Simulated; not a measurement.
## Electronic structure of BH4N···CH4···HF in real space

The calculation's input:

```
crystal:
  periodic: [false, false, false]
  atoms:
    - {symbol: B, position_ang: [-1.020793, -1.229747, -0.089667]}
    - {symbol: C, position_ang: [1.677960, 0.715479, 1.419642]}
    - {symbol: H, position_ang: [-0.135566, -2.021199, -0.212598]}
    - {symbol: H, position_ang: [-1.420767, -0.868808, 0.975286]}
    - {symbol: H, position_ang: [-0.442026, 0.805100, -1.458358]}
    - {symbol: N, position_ang: [-1.594515, -0.681935, -1.243149]}
    - {symbol: H, position_ang: [1.418239, 1.230517, 0.494944]}
    - {symbol: F, position_ang: [0.039264, 1.571627, -1.700304]}
    - {symbol: H, position_ang: [0.876817, 0.842518, 2.147761]}
    - {symbol: H, position_ang: [2.600698, 1.133785, 1.821448]}
    - {symbol: H, position_ang: [1.821225, -0.346973, 1.221522]}
    - {symbol: H, position_ang: [-2.425797, -0.111836, -1.211581]}
    - {symbol: H, position_ang: [-1.394640, -1.038628, -2.165046]}
basis:
  gaussian: {orbitals: def2-TZVPP}
hamiltonian: {xc: pbe0, dispersion: d4}
output: {orbitals: {seedname: orbitals}}
```

Command:

```sh
dft run in.yaml --threads 4 --pin off --events-out ev --progress --plain --max-ram 9574MiB
```

The product side of a reaction path; geometry: PBE0-D4/def2-TZVP.

These are results of RKS PBE0-D4/def2-TZVPP, not measurements.

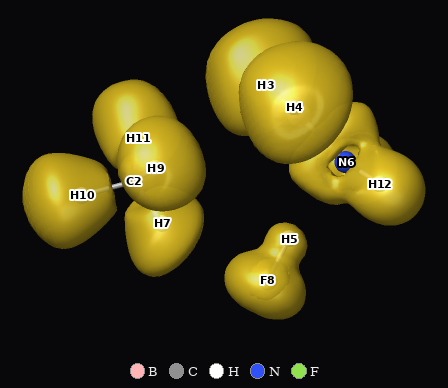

Figure 1. Isosurface of the electron localisation function at 0.75 (yellow), seen at a tilt. Core shells and regions of very low density are left out.

Identify the bonds, lone pairs and shells in this picture.

The ELF exceeds this value in six regions around hydrogen nuclei, one joined region spread over several atoms (F, H), in which their bonds and any lone pairs are merged and one joined region spread over several atoms (H, N), in which their bonds and any lone pairs are merged. Along the contacts the grid gives the following. N6···H5 (1.89 Å): the ELF dips to about 0.20 between them (by its geometry a hydrogen bond between the two molecules, with no shared pair). B–N (1.40 Å): the ELF peaks at about 0.90 between the atoms; a polar covalent bond.

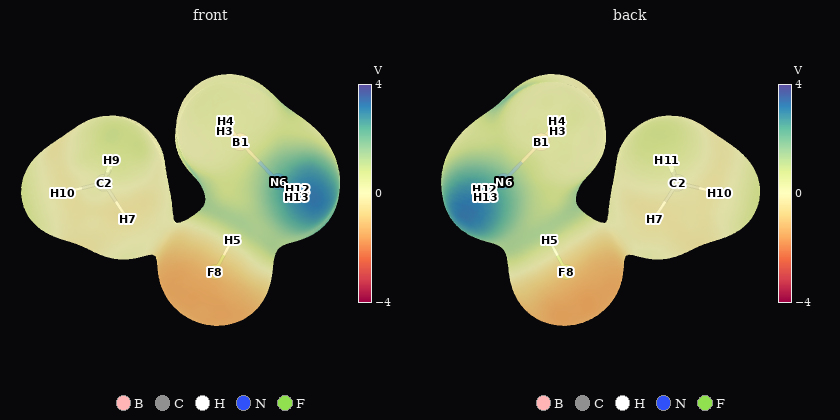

Figure 2. The electrostatic potential painted on the density surface at 0.004 e/bohr³, seen from the front and from behind; red is negative and blue positive.

Where is the surface potential most negative and most positive?

The most negative region (about −1.5 V) lies over F8, the most positive (about +3.3 V) over H12 and H13.

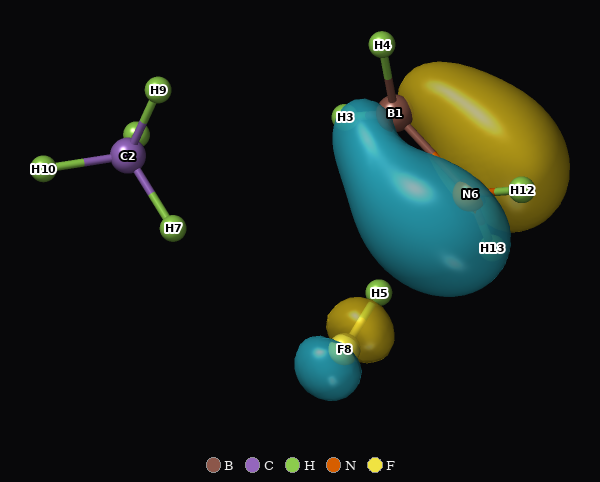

Figure 3. The HOMO−1 at ±0.15 Å⁻³ᐟ² (yellow and cyan are the two phases), seen at a tilt.

What is the character of this orbital?

It lies mainly on N6 (about 65 %) and B1 (about 15 %). Its energy is −9.67 eV.

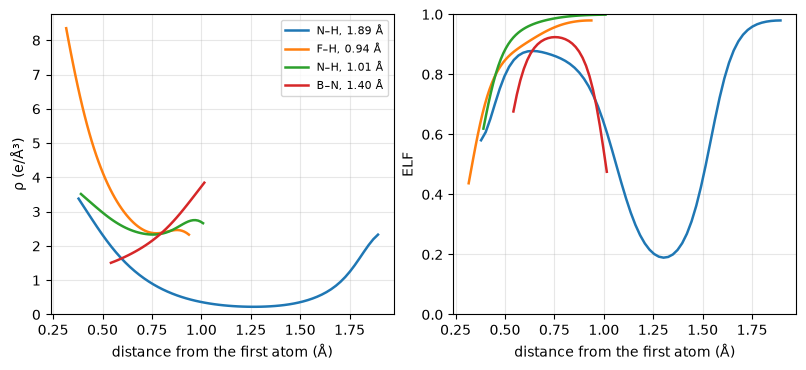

Figure 4. Total electron density and electron localisation function along straight lines between neighbouring atoms. The curves leave out the atomic cores.

What kind of bonding do the profiles show?

N6···H5 (1.89 Å): the density falls to about 0.22 e/Å³ on the way; the ELF dips to about 0.20 between them; a closed-shell contact with the geometry of a hydrogen bond.
F–H (0.94 Å): ρ is about 4.6 e/Å³ halfway; the ELF climbs to about 1 towards the hydrogen, as it does in any bond to H (an ordinary covalent bond to hydrogen).
N–H (1.01 Å): ρ at the midpoint is about 3 e/Å³; the ELF climbs to about 1 towards the hydrogen (a covalent bond by its length).
B–N (1.40 Å): the density is about 2 e/Å³ at the midpoint; the ELF peaks at about 0.90 between the atoms (a short, strongly polar bond).

The PBE0-D4/def2-TZVPP run behind this (13 atoms in its input) took 3.6 s (wall time) on 4 threads of Intel Xeon at 2.5 GHz. The host was shared, and the program was a development build.
